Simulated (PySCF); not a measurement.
**CH₅ClSi: core binding energies at several levels of theory**

How much do the core binding energies of CH₅ClSi (`[SiH3]CCl`) depend on the level of theory, and what does each level cost?

The runs use PySCF 2.14.0, with density-fitted response routines of our own; the level of theory stands in each step. All values are computed, except where a source is named. Atoms count from 0, in the outputs and in this text.

**1. The starting structure**

8 atoms, charge 0, multiplicity 1; geometry from: GFN2-xTB. The atoms were then displaced at random by about 0.01 Å, so the start is not that level's minimum.

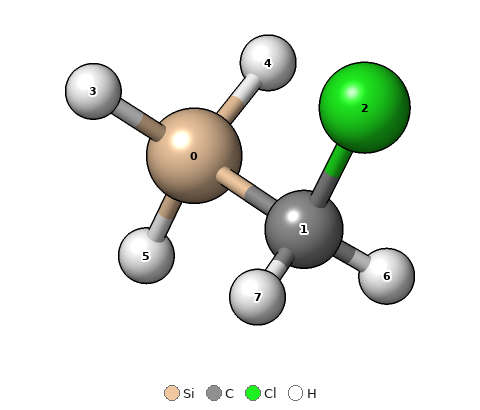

As it starts; silicon light orange, carbon grey, chlorine green, hydrogen white, atoms numbered.

**2. Geometry optimisation at PBE0-D3(BJ)/def2-SVP**

Job settings and geometry (Å):

```
{"job": {"xc": "PBE0", "basis": "def2-SVP", "d3": "d3bj", "grid": 1, "shake": 0.01, "kind": "geom"}, "charge": 0, "multiplicity": 1}
Si    -0.949810    -0.005620    -0.043220
C      0.924830    -0.181040    -0.035790
Cl     1.640890     1.294570     0.655970
H     -1.379870     0.208290     1.327960
H     -1.307440     1.169220    -0.885060
H     -1.519540    -1.208420    -0.620090
H      1.364110    -0.293230    -1.028370
H      1.281970    -1.002920     0.576130
```

Started as:

```sh
$ OMP_NUM_THREADS=1 python probes_run.py task.json out
```

The driver reads the jobs from task.json and runs them one after another.

The program printed:

```text
step   0  E = -790.20531516  max force = 0.014348
step   1  E = -790.20732935  max force = 0.002495
step   2  E = -790.20739539  max force = 0.000784
step   3  E = -790.20740001  max force = 0.000287
optimisation converged
```

Run time: 6.3 s. Hardware: 1 thread of Arm Neoverse V2, shared host; peak memory 0.32 GiB.

Relaxation path:

| step | energy from step 0 (eV) | largest force component (eV/Å) |
| --- | --- | --- |
| 0 | 0.0000 | 0.7378 |
| 1 | -0.0548 | 0.1283 |
| 2 | -0.0566 | 0.0403 |
| 3 | -0.0567 | 0.0148 |

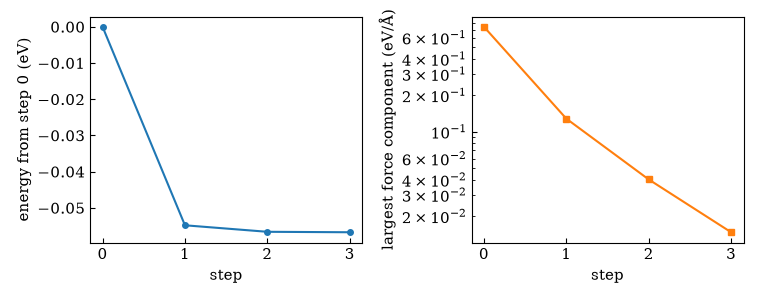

Energy and largest force along the relaxation.

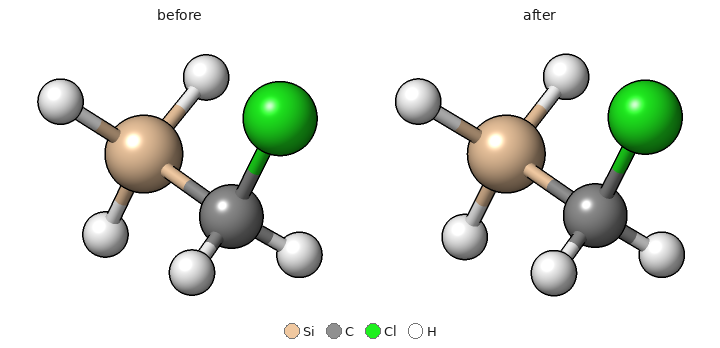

The geometry before (left) and after (right).

Distances of close pairs at the start and the end, largest changes first:

| bond | before (Å) | after (Å) | change (Å) |
| --- | --- | --- | --- |
| Si0–H5 | 1.451 | 1.496 | +0.046 |
| Si0–H3 | 1.453 | 1.491 | +0.038 |
| C1–H7 | 1.085 | 1.100 | +0.015 |
| C1–Cl2 | 1.780 | 1.792 | +0.011 |
| Si0–C1 | 1.883 | 1.893 | +0.010 |
| C1–H6 | 1.091 | 1.100 | +0.009 |
| Si0–H4 | 1.489 | 1.491 | +0.002 |

The final coordinates are the input of the step that follows.

| at the end point | value |
| --- | --- |
| point group (found at 0.08 Å tolerance) | Cs |
| rotational constants (GHz, main isotopes) | 21.683, 3.178, 2.919 |
| dipole moment (D) | 1.60 |

**3. Core holes by ΔSCF: SCAN, X2C**

Job settings and geometry (Å):

```
{"job": {"kind": "xps"}, "charge": 0, "multiplicity": 1}
Si    -0.026184     0.736456     0.379981
C      1.860404     0.579860     0.382917
Cl     2.585997     2.067936     1.067586
H     -0.508362     0.924846     1.778183
H     -0.423998     1.902975    -0.458979
H     -0.620189    -0.513890    -0.188044
H      2.259223     0.446384    -0.633260
H      2.196336    -0.271051     0.993283
```

With the program's defaults for keys left out, this is: delta-SCF UKS SCAN, pcX-2 on the ionised atom, pcseg-1 elsewhere, spin-free X2C.

The program printed:

```text
ground state, core basis on atom 0 (Si), 117 functions
  cycle   1  E = -792.70229723  |g| = 2.22e-01
  cycle   2  E = -792.70411180  |g| = 2.04e-01
  cycle   3  E = -792.71579360  |g| = 4.65e-02
  cycle   4  E = -792.71627387  |g| = 2.21e-02
  cycle   5  E = -792.71640956  |g| = 4.56e-03
  cycle   6  E = -792.71641598  |g| = 6.49e-04
  cycle   7  E = -792.71641701  |g| = 1.25e-04
  E(ground) = -792.70965521 Eh
hole in Si 1s of atom 0
  cycle   1  E = -723.78285976  |g| = 4.35e+00
  cycle   2  E = -723.98270258  |g| = 2.07e+00
  cycle   3  E = -724.59062482  |g| = 6.34e-01
  cycle   4  E = -724.80633424  |g| = 2.21e-01
  cycle   5  E = -724.83349606  |g| = 8.38e-02
  cycle   6  E = -724.83677658  |g| = 3.55e-02
  cycle   7  E = -724.83740512  |g| = 9.86e-03
  cycle   8  E = -724.83746178  |g| = 2.60e-03
  cycle   9  E = -724.83746639  |g| = 5.37e-04
  cycle  10  E = -724.83746610  |g| = 1.41e-04
  E(ion) = -724.83763754 Eh   <S^2> = 0.7524   hole on atom = 1.000   binding energy = 1846.892 eV
hole in Si 2p of atom 0
  cycle   1  E = -788.44151469  |g| = 1.23e+00
  cycle   2  E = -788.36954017  |g| = 1.03e+00
  cycle   3  E = -788.73142864  |g| = 2.06e-01
  cycle   4  E = -788.75667363  |g| = 7.73e-02
  cycle   5  E = -788.75953375  |g| = 3.97e-02
  cycle   6  E = -788.76040490  |g| = 9.70e-03
  cycle   7  E = -788.76045322  |g| = 2.86e-03
  cycle   8  E = -788.76045840  |g| = 4.83e-04
  E(ion) = -788.76458477 Eh   <S^2> = 0.7522   hole on atom = 1.002   binding energy = 107.351 eV
  2p3/2 = 107.149 eV   2p1/2 = 107.772 eV
ground state, core basis on atom 1 (C), 106 functions
  cycle   1  E = -792.62545326  |g| = 6.12e-02
  cycle   2  E = -792.62550879  |g| = 2.17e-02
  cycle   3  E = -792.62559958  |g| = 1.34e-02
  cycle   4  E = -792.62564704  |g| = 4.33e-03
  cycle   5  E = -792.62565295  |g| = 3.52e-04
  E(ground) = -792.65983653 Eh
hole in C 1s of atom 1
  cycle   1  E = -781.32247235  |g| = 1.51e+00
  cycle   2  E = -780.27840135  |g| = 2.03e+00
  cycle   3  E = -781.80865165  |g| = 4.31e-01
  cycle   4  E = -781.88195283  |g| = 1.69e-01
  cycle   5  E = -781.89773119  |g| = 3.25e-02
  cycle   6  E = -781.89832957  |g| = 8.42e-03
  cycle   7  E = -781.89838351  |g| = 3.59e-03
  cycle   8  E = -781.89839703  |g| = 1.61e-03
  cycle   9  E = -781.89840169  |g| = 5.92e-04
  cycle  10  E = -781.89840129  |g| = 2.61e-04
  E(ion) = -781.92876772 Eh   <S^2> = 0.7776   hole on atom = 1.000   binding energy = 292.007 eV
ground state, core basis on atom 2 (Cl), 117 functions
  cycle   1  E = -792.80755517  |g| = 4.86e-01
  cycle   2  E = -792.80771540  |g| = 4.53e-02
  cycle   3  E = -792.80770326  |g| = 3.18e-02
  cycle   4  E = -792.80783010  |g| = 6.52e-03
  cycle   5  E = -792.80784116  |g| = 9.56e-04
  cycle   6  E = -792.80783964  |g| = 3.08e-04
  E(ground) = -792.82900244 Eh
hole in Cl 1s of atom 2
  cycle   1  E = -687.61056776  |g| = 5.47e+00
  cycle   2  E = -687.63498976  |g| = 2.30e+00
  cycle   3  E = -688.24655634  |g| = 1.02e+00
  cycle   4  E = -688.83028538  |g| = 1.86e-01
  cycle   5  E = -688.84562724  |g| = 8.34e-02
  cycle   6  E = -688.84801098  |g| = 4.05e-02
  cycle   7  E = -688.84880203  |g| = 8.43e-03
  cycle   8  E = -688.84884825  |g| = 1.97e-03
  cycle   9  E = -688.84885170  |g| = 5.89e-04
  cycle  10  E = -688.84885162  |g| = 2.30e-04
  E(ion) = -688.87721525 Eh   <S^2> = 0.7525   hole on atom = 1.000   binding energy = 2828.672 eV
hole in Cl 2p of atom 2
  cycle   1  E = -784.74506934  |g| = 1.70e+00
  cycle   2  E = -784.45769754  |g| = 1.40e+00
  cycle   3  E = -785.11116425  |g| = 3.62e-01
  cycle   4  E = -785.19543410  |g| = 1.33e-01
  cycle   5  E = -785.20126751  |g| = 8.24e-02
  cycle   6  E = -785.20466722  |g| = 8.60e-03
  cycle   7  E = -785.20471811  |g| = 2.33e-03
  cycle   8  E = -785.20471972  |g| = 5.14e-04
  cycle   9  E = -785.20472186  |g| = 2.73e-04
  E(ion) = -785.23340014 Eh   <S^2> = 0.7518   hole on atom = 1.001   binding energy = 206.687 eV
  2p3/2 = 206.084 eV   2p1/2 = 207.738 eV
```

It took 13 s on 1 thread of Arm Neoverse V2, shared host; peak memory 0.36 GiB.

Binding energies by hole, beside the orbital energy of the ground state; the difference holds orbital relaxation and, for a density functional, its self-interaction error:

| hole | stands for | environment | ΔSCF (eV; 2p as the shell's mean) | −ε (eV) | ⟨S²⟩ |
| --- | --- | --- | --- | --- | --- |
| Si1s on Si0 | Si0 | silicon bonded to C, 3 H | 1846.89 | 1793.6 | 0.752 |
| Si2p on Si0 | Si0 | silicon bonded to C, 3 H | 107.36 | 96.4 | 0.752 |
| C1s on C1 | C1 | sp3 CH2 bonded to Cl and Si | 292.01 | 275.2 | 0.778 |
| Cl1s on Cl2 | Cl2 | chlorine bonded to C | 2828.67 | 2763.5 | 0.753 |
| Cl2p on Cl2 | Cl2 | chlorine bonded to C | 206.64 | 193.3 | 0.752 |

With the spin-orbit splitting: Si0 2p3/2 107.15, 2p1/2 107.77 eV; Cl2 2p3/2 206.08, 2p1/2 207.74 eV. The table gives each 2p level as the mean over the whole 2p shell (two parts 2p3/2, one part 2p1/2), which differs a little from the single hole in the log.

**4. Core-electron binding energies: B3LYP, X2C**

Same as in step 3 but for these lines:

```diff
@@ -1,2 +1,2 @@
-{"job": {"kind": "xps"}, "charge": 0, "multiplicity": 1}
+{"job": {"kind": "xps", "xc": "B3LYP"}, "charge": 0, "multiplicity": 1}
 Si    -0.026184     0.736456     0.379981
```

With the program's defaults for keys left out, this is: delta-SCF UKS B3LYP, pcX-2 on the ionised atom, pcseg-1 elsewhere, spin-free X2C.

The program printed:

```text
ground state, core basis on atom 0 (Si), 117 functions
  cycle   1  E = -792.70090175  |g| = 1.88e-01
  cycle   2  E = -792.70480552  |g| = 1.53e-01
  cycle   3  E = -792.71178399  |g| = 2.74e-02
  cycle   4  E = -792.71195631  |g| = 1.38e-02
  cycle   5  E = -792.71200324  |g| = 3.49e-03
  cycle   6  E = -792.71200637  |g| = 4.08e-04
  E(ground) = -792.71174286 Eh
hole in Si 1s of atom 0
  cycle   1  E = -723.81614999  |g| = 4.39e+00
  cycle   2  E = -724.20890571  |g| = 1.97e+00
  cycle   3  E = -724.75549349  |g| = 5.06e-01
  cycle   4  E = -724.87248300  |g| = 1.65e-01
  cycle   5  E = -724.88886349  |g| = 3.79e-02
  cycle   6  E = -724.88958539  |g| = 1.33e-02
  cycle   7  E = -724.88967320  |g| = 3.94e-03
  cycle   8  E = -724.88968182  |g| = 4.54e-04
  E(ion) = -724.88938751 Eh   <S^2> = 0.7518   hole on atom = 1.000   binding energy = 1845.540 eV
hole in Si 2p of atom 0
  cycle   1  E = -788.44409869  |g| = 1.22e+00
  cycle   2  E = -788.48555746  |g| = 9.41e-01
  cycle   3  E = -788.75653028  |g| = 1.29e-01
  cycle   4  E = -788.76584317  |g| = 5.38e-02
  cycle   5  E = -788.76741130  |g| = 2.12e-02
  cycle   6  E = -788.76765121  |g| = 4.13e-03
  cycle   7  E = -788.76765943  |g| = 8.02e-04
  cycle   8  E = -788.76765960  |g| = 3.00e-04
  E(ion) = -788.76737217 Eh   <S^2> = 0.7525   hole on atom = 1.002   binding energy = 107.332 eV
  2p3/2 = 107.119 eV   2p1/2 = 107.737 eV
ground state, core basis on atom 1 (C), 106 functions
  cycle   1  E = -792.64688850  |g| = 4.59e-02
  cycle   2  E = -792.64681205  |g| = 2.94e-02
  cycle   3  E = -792.64696070  |g| = 1.86e-02
  cycle   4  E = -792.64704799  |g| = 2.65e-03
  cycle   5  E = -792.64704944  |g| = 1.65e-04
  E(ground) = -792.64658327 Eh
hole in C 1s of atom 1
  cycle   1  E = -781.34902920  |g| = 1.51e+00
  cycle   2  E = -780.48504243  |g| = 1.96e+00
  cycle   3  E = -781.85894340  |g| = 3.52e-01
  cycle   4  E = -781.90927168  |g| = 1.24e-01
  cycle   5  E = -781.91789137  |g| = 1.81e-02
  cycle   6  E = -781.91809713  |g| = 4.04e-03
  cycle   7  E = -781.91811140  |g| = 1.53e-03
  cycle   8  E = -781.91811399  |g| = 5.37e-04
  cycle   9  E = -781.91811528  |g| = 1.12e-04
  E(ion) = -781.91768976 Eh   <S^2> = 0.7634   hole on atom = 1.000   binding energy = 291.948 eV
ground state, core basis on atom 2 (Cl), 117 functions
  cycle   1  E = -792.83115954  |g| = 2.66e-01
  cycle   2  E = -792.83126711  |g| = 4.78e-02
  cycle   3  E = -792.83123298  |g| = 3.52e-02
  cycle   4  E = -792.83144570  |g| = 1.00e-02
  cycle   5  E = -792.83147055  |g| = 1.64e-03
  cycle   6  E = -792.83147227  |g| = 9.99e-05
  E(ground) = -792.83104996 Eh
hole in Cl 1s of atom 2
  cycle   1  E = -687.72458106  |g| = 5.52e+00
  cycle   2  E = -688.22296627  |g| = 2.14e+00
  cycle   3  E = -688.77538541  |g| = 6.70e-01
  cycle   4  E = -688.95285516  |g| = 1.66e-01
  cycle   5  E = -688.96555358  |g| = 4.47e-02
  cycle   6  E = -688.96658333  |g| = 1.41e-02
  cycle   7  E = -688.96667891  |g| = 2.20e-03
  cycle   8  E = -688.96668083  |g| = 3.31e-04
  E(ion) = -688.96615867 Eh   <S^2> = 0.7512   hole on atom = 1.000   binding energy = 2826.308 eV
hole in Cl 2p of atom 2
  cycle   1  E = -784.78987868  |g| = 1.66e+00
  cycle   2  E = -784.84525525  |g| = 1.21e+00
  cycle   3  E = -785.23200446  |g| = 1.55e-01
  cycle   4  E = -785.24566683  |g| = 5.03e-02
  cycle   5  E = -785.24723154  |g| = 5.74e-03
  cycle   6  E = -785.24724912  |g| = 1.15e-03
  cycle   7  E = -785.24725012  |g| = 5.58e-04
  cycle   8  E = -785.24724917  |g| = 2.49e-04
  E(ion) = -785.24677641 Eh   <S^2> = 0.7529   hole on atom = 1.001   binding energy = 206.379 eV
  2p3/2 = 205.660 eV   2p1/2 = 207.318 eV
```

Run time: 13 s. Hardware: 1 thread of Arm Neoverse V2, shared host; peak memory 0.42 GiB.

Binding energies by hole, beside the orbital energy of the ground state; the difference holds orbital relaxation and, for a density functional, its self-interaction error:

| hole | stands for | environment | ΔSCF (eV; 2p as the shell's mean) | −ε (eV) | ⟨S²⟩ |
| --- | --- | --- | --- | --- | --- |
| Si1s on Si0 | Si0 | silicon bonded to C, 3 H | 1845.54 | 1803.1 | 0.752 |
| Si2p on Si0 | Si0 | silicon bonded to C, 3 H | 107.33 | 99.0 | 0.752 |
| C1s on C1 | C1 | sp3 CH2 bonded to Cl and Si | 291.95 | 278.5 | 0.763 |
| Cl1s on Cl2 | Cl2 | chlorine bonded to C | 2826.31 | 2772.0 | 0.751 |
| Cl2p on Cl2 | Cl2 | chlorine bonded to C | 206.21 | 196.1 | 0.753 |

With the spin-orbit splitting: Si0 2p3/2 107.12, 2p1/2 107.74 eV; Cl2 2p3/2 205.66, 2p1/2 207.32 eV. The table gives each 2p level as the mean over the whole 2p shell (two parts 2p3/2, one part 2p1/2), which differs a little from the single hole in the log.

**5. Core-electron binding energies: PBE0, X2C**

Same as in step 4 but for these lines:

```diff
@@ -1,2 +1,2 @@
-{"job": {"kind": "xps", "xc": "B3LYP"}, "charge": 0, "multiplicity": 1}
+{"job": {"kind": "xps", "xc": "PBE0"}, "charge": 0, "multiplicity": 1}
 Si    -0.026184     0.736456     0.379981
```

Method: delta-SCF UKS PBE0, pcX-2 on the ionised atom, pcseg-1 elsewhere, spin-free X2C.

The program printed:

```text
ground state, core basis on atom 0 (Si), 117 functions
  cycle   1  E = -792.32762007  |g| = 1.78e-01
  cycle   2  E = -792.33089005  |g| = 1.48e-01
  cycle   3  E = -792.33721923  |g| = 3.49e-02
  cycle   4  E = -792.33750363  |g| = 1.41e-02
  cycle   5  E = -792.33755267  |g| = 2.27e-03
  cycle   6  E = -792.33755505  |g| = 3.14e-04
  E(ground) = -792.33749443 Eh
hole in Si 1s of atom 0
  cycle   1  E = -723.47361061  |g| = 4.38e+00
  cycle   2  E = -723.97919376  |g| = 1.84e+00
  cycle   3  E = -724.45130358  |g| = 4.33e-01
  cycle   4  E = -724.53582805  |g| = 1.34e-01
  cycle   5  E = -724.54673830  |g| = 2.64e-02
  cycle   6  E = -724.54708407  |g| = 9.57e-03
  cycle   7  E = -724.54713081  |g| = 2.65e-03
  cycle   8  E = -724.54713487  |g| = 3.76e-04
  E(ion) = -724.54703432 Eh   <S^2> = 0.7519   hole on atom = 1.000   binding energy = 1844.672 eV
hole in Si 2p of atom 0
  cycle   1  E = -788.08326057  |g| = 1.22e+00
  cycle   2  E = -788.17235404  |g| = 8.64e-01
  cycle   3  E = -788.39779353  |g| = 1.12e-01
  cycle   4  E = -788.40483932  |g| = 4.46e-02
  cycle   5  E = -788.40593139  |g| = 1.67e-02
  cycle   6  E = -788.40608109  |g| = 3.16e-03
  cycle   7  E = -788.40608713  |g| = 7.95e-04
  cycle   8  E = -788.40608779  |g| = 3.07e-04
  E(ion) = -788.40599211 Eh   <S^2> = 0.7531   hole on atom = 1.002   binding energy = 106.982 eV
  2p3/2 = 106.770 eV   2p1/2 = 107.385 eV
ground state, core basis on atom 1 (C), 106 functions
  cycle   1  E = -792.27446901  |g| = 6.02e-02
  cycle   2  E = -792.27442664  |g| = 2.51e-02
  cycle   3  E = -792.27445954  |g| = 2.28e-02
  cycle   4  E = -792.27459618  |g| = 1.90e-03
  cycle   5  E = -792.27459733  |g| = 1.29e-04
  E(ground) = -792.27437780 Eh
hole in C 1s of atom 1
  cycle   1  E = -780.99418876  |g| = 1.51e+00
  cycle   2  E = -780.30102746  |g| = 1.83e+00
  cycle   3  E = -781.50809720  |g| = 3.38e-01
  cycle   4  E = -781.55637710  |g| = 1.06e-01
  cycle   5  E = -781.56271526  |g| = 1.49e-02
  cycle   6  E = -781.56286386  |g| = 3.69e-03
  cycle   7  E = -781.56287847  |g| = 1.73e-03
  cycle   8  E = -781.56288361  |g| = 5.97e-04
  cycle   9  E = -781.56288455  |g| = 1.08e-04
  E(ion) = -781.56265544 Eh   <S^2> = 0.7681   hole on atom = 1.000   binding energy = 291.481 eV
ground state, core basis on atom 2 (Cl), 117 functions
  cycle   1  E = -792.45880747  |g| = 3.26e-01
  cycle   2  E = -792.45887448  |g| = 4.10e-02
  cycle   3  E = -792.45878704  |g| = 3.63e-02
  cycle   4  E = -792.45905174  |g| = 8.08e-03
  cycle   5  E = -792.45906718  |g| = 1.05e-03
  cycle   6  E = -792.45906628  |g| = 7.40e-05
  E(ground) = -792.45872573 Eh
hole in Cl 1s of atom 2
  cycle   1  E = -687.37399253  |g| = 5.51e+00
  cycle   2  E = -688.00538571  |g| = 2.00e+00
  cycle   3  E = -688.48800327  |g| = 5.61e-01
  cycle   4  E = -688.60608020  |g| = 1.45e-01
  cycle   5  E = -688.61558958  |g| = 4.54e-02
  cycle   6  E = -688.61667159  |g| = 8.89e-03
  cycle   7  E = -688.61671044  |g| = 1.59e-03
  cycle   8  E = -688.61671090  |g| = 2.54e-04
  E(ion) = -688.61625057 Eh   <S^2> = 0.7513   hole on atom = 1.000   binding energy = 2825.698 eV
hole in Cl 2p of atom 2
  cycle   1  E = -784.42415541  |g| = 1.65e+00
  cycle   2  E = -784.55470396  |g| = 1.11e+00
  cycle   3  E = -784.87145802  |g| = 1.28e-01
  cycle   4  E = -784.88038123  |g| = 4.59e-02
  cycle   5  E = -784.88155153  |g| = 1.26e-02
  cycle   6  E = -784.88163728  |g| = 2.58e-03
  cycle   7  E = -784.88164089  |g| = 6.90e-04
  cycle   8  E = -784.88164134  |g| = 2.18e-04
  E(ion) = -784.88122318 Eh   <S^2> = 0.7534   hole on atom = 1.001   binding energy = 206.194 eV
  2p3/2 = 205.480 eV   2p1/2 = 207.134 eV
```

Run time: 13 s. Hardware: 1 thread of Arm Neoverse V2, shared host; peak memory 0.42 GiB.

Binding energies by hole, beside the orbital energy of the ground state; the difference holds orbital relaxation and, for a density functional, its self-interaction error:

| hole | stands for | environment | ΔSCF (eV; 2p as the shell's mean) | −ε (eV) | ⟨S²⟩ |
| --- | --- | --- | --- | --- | --- |
| Si1s on Si0 | Si0 | silicon bonded to C, 3 H | 1844.67 | 1806.8 | 0.752 |
| Si2p on Si0 | Si0 | silicon bonded to C, 3 H | 106.97 | 99.8 | 0.753 |
| C1s on C1 | C1 | sp3 CH2 bonded to Cl and Si | 291.48 | 280.0 | 0.768 |
| Cl1s on Cl2 | Cl2 | chlorine bonded to C | 2825.70 | 2777.0 | 0.751 |
| Cl2p on Cl2 | Cl2 | chlorine bonded to C | 206.03 | 197.4 | 0.753 |

With the spin-orbit splitting: Si0 2p3/2 106.77, 2p1/2 107.39 eV; Cl2 2p3/2 205.48, 2p1/2 207.13 eV. The table gives each 2p level as the mean over the whole 2p shell (two parts 2p3/2, one part 2p1/2), which differs a little from the single hole in the log.

(Continued in part 2 of 3.)
